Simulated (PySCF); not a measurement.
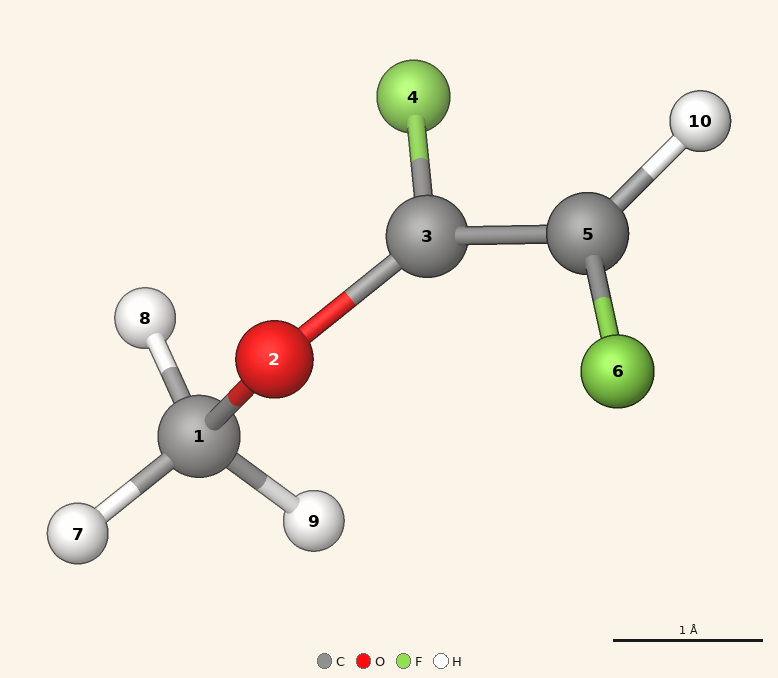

The atoms are numbered. Geometry: an image of a reaction path computed with GFN2-xTB, not a minimum.

Estimate the angles O2–C1–H7, O2–C1–H8, O2–C1–H9, C1–O2–C3, O2–C3–F4, O2–C3–C5, F4–C3–C5, C3–C5–F6, C3–C5–H10, F6–C5–H10.

| angle | degrees |
| --- | --- |
| O2–C1–H7 | 105.5 |
| O2–C1–H8 | 111.3 |
| O2–C1–H9 | 110.1 |
| C1–O2–C3 | 116.6 |
| O2–C3–F4 | 115.5 |
| O2–C3–C5 | 127.1 |
| F4–C3–C5 | 117.4 |
| C3–C5–F6 | 121.3 |
| C3–C5–H10 | 124.2 |
| F6–C5–H10 | 114.5 |

Timing: the PBE0/pcSseg-1 NMR shielding run behind this (10 atoms in its input) took 5.7 s (wall time) on one thread of AMD EPYC 9R14, with a peak memory of 0.58 GiB. The host was shared with other jobs, which can slow a run.
